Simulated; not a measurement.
# Where B sits on Au(100)

B atoms on one face of an Au(100) slab of four planes, one for every four atoms of the outermost plane. The atoms were relaxed with PBE. Deeper planes are drawn paler.

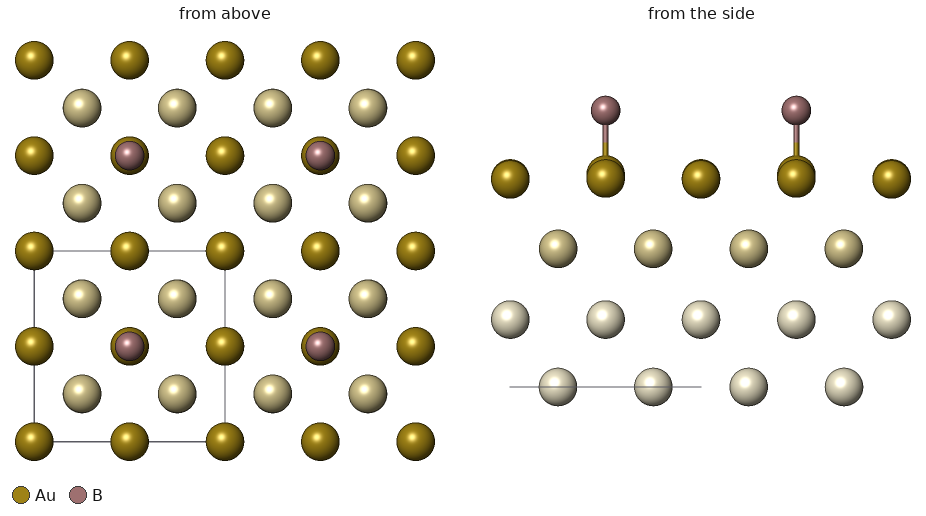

Each B sits on top of one atom, 2.03 Å above the outermost plane of Au, with B–Au distances of 1.94 Å. Whether another site would be lower in energy isn't told by this run.

Measured cost: 3.2 min on 4 threads of Arm Neoverse V1, shared host (relaxation of atoms and DOS, PBE, BAu16, 17 atoms, k-mesh 5×5×1, cutoff 420 eV).
